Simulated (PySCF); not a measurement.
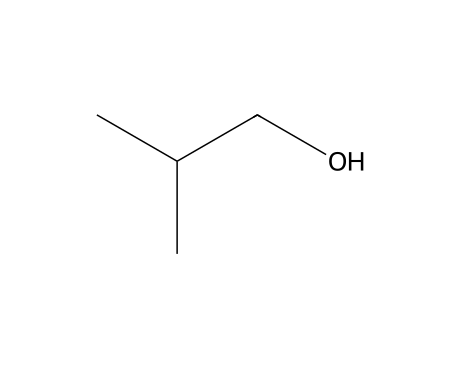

Transcribe the drawing into SMILES.

CC(C)CO

What is the molecular formula?

C4H10O.

The parts below concern this one geometry. Atoms keep their numbers from picture to picture. The computed structure is the end point of a PBE0-D3(BJ)/def2-SVP optimisation. No frequency run is at hand to confirm it as a minimum.

### Dipole moment

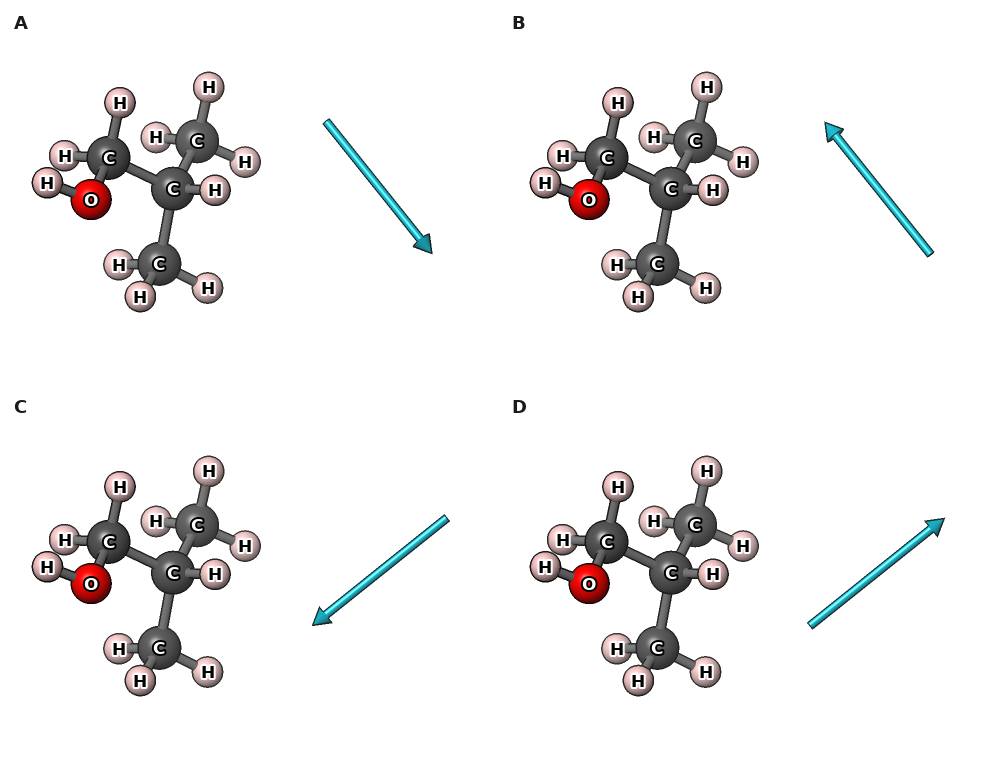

The same molecule four times, each with an arrow. No frequency run is at hand to confirm it as a minimum. Method: B97-2/pcJ-1, gas phase (PySCF 2.14.0).

Which arrow points along the dipole moment, from the negative to the positive end?

B. The dipole moment is 1.49 D.

### Excitation

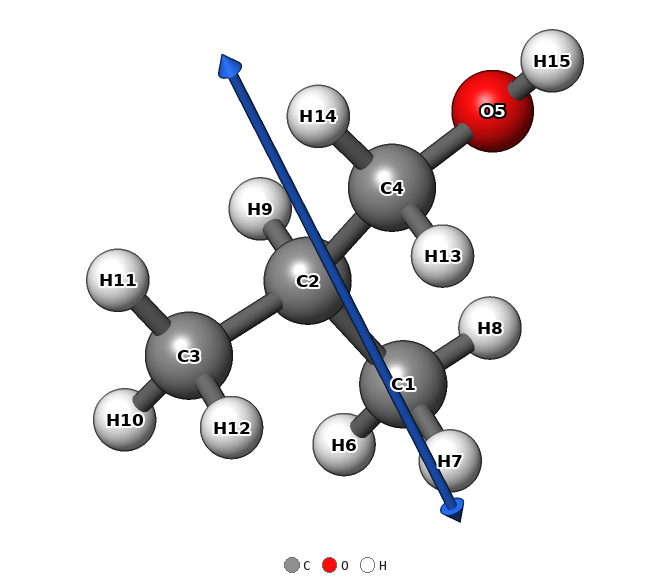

The double arrow shows the direction of the transition dipole to excited singlet state 7 (its length means nothing). No frequency run is at hand to confirm it as a minimum. Level of theory: TDDFT CAM-B3LYP/def2-SVPD, vertical, gas phase, core orbitals frozen in the response (PySCF 2.14.0).

Give its energy, strength and character.

9.27 eV (134 nm), oscillator strength 0.045, of mixed character, with the largest part HOMO−2 → LUMO (weight 0.47); transition dipole 1.13 D.

### Core levels

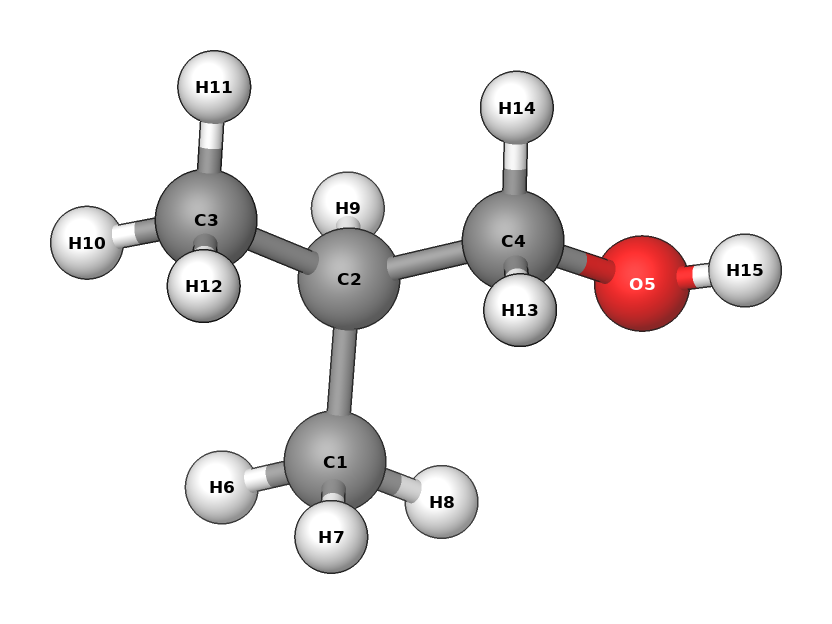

No frequency run is at hand to confirm it as a minimum. Method: delta-SCF UKS SCAN, pcX-2 on the ionised atom, pcseg-1 elsewhere, spin-free X2C (PySCF 2.14.0).

Give the core-electron binding energies (to vacuum) of C1 1s, C2 1s, C4 1s, O5 1s.

```
atom  level  binding energy (eV)
  C1     1s                290.3
  C2     1s                290.5
  C4     1s                291.9
  O5     1s                538.7
```

### Polarisability

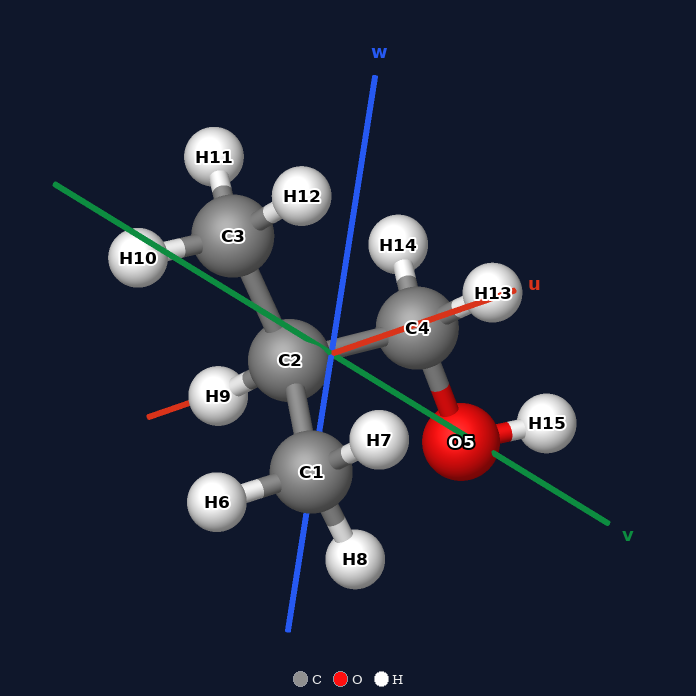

The lines u, v and w are the principal axes of the static dipole polarisability. No frequency run is at hand to confirm it as a minimum. Method: CAM-B3LYP/def2-SVPD (PySCF 2.14.0).

Along which axis is the molecule most polarisable, and along which least?

Most along v (close to the long direction C3···O5), least along u.

Give the three principal values.

u 51.3, v 60.6, w 57.4 bohr³; mean 56.4, anisotropy 8.2 bohr³.

Run times: 4 timed runs behind this (inputs of 15 atoms) took 21 s to 2 min of wall time each, on one thread (processor not recorded). For example: B97-2/pcJ-1 indirect spin-spin coupling, 21 s; PBE0-D3(BJ)/def2-SVP geometry optimisation, 31 s; TDDFT CAM-B3LYP/def2-SVPD, 2 min. The times give a sense of scale, and aren't a controlled comparison.
